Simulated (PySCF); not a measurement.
```tsv
atom	x (Å)	y (Å)	z (Å)
Si	-2.8917	-0.2263	-0.1868
C	-1.1353	0.4750	-0.0761
Si	0.2313	-0.7619	-0.5122
O	1.6681	-0.0346	-0.3232
Si	3.1641	0.5471	-0.1493
H	-3.8584	0.8280	0.1400
H	-3.0577	-1.3295	0.7618
H	-3.1602	-0.7116	-1.5421
H	-0.9703	0.8543	0.9334
H	-1.0586	1.3402	-0.7361
H	0.1649	-1.1673	-1.9168
H	0.2345	-1.9143	0.3901
H	3.9088	-0.4113	0.6659
H	3.7328	0.6772	-1.4895
H	3.0233	1.8431	0.5135
```

Geometry: GFN2-xTB.

The calculation used PBE0/pcSseg-1, SCF density, gas phase, non-relativistic in PySCF.

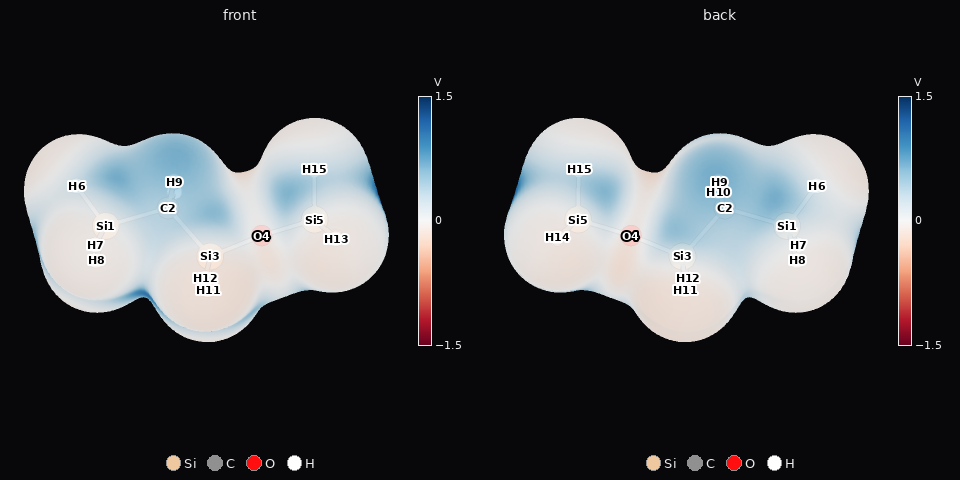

CH$_{10}$OSi$_{3}$. The molecular electrostatic potential painted on the density surface at 0.001 e/bohr³, seen from the front and from behind; the colour scale runs from red (negative) to blue (positive).

### Where is the surface potential most negative and most positive?

The most negative region (about −0.2 V) lies over C2, H11 and H12, the most positive (about +1.1 V) over Si5.

### How polar is the molecule by this calculation?

Its dipole moment is 0.64 D.

Run time: a run of the PBE0/pcSseg-1 NMR shielding calculation behind this (15 atoms in its input) took 22 s of wall time on one thread of Arm Neoverse V1, with a peak memory of 0.73 GiB. The host was shared, so the time is rough.
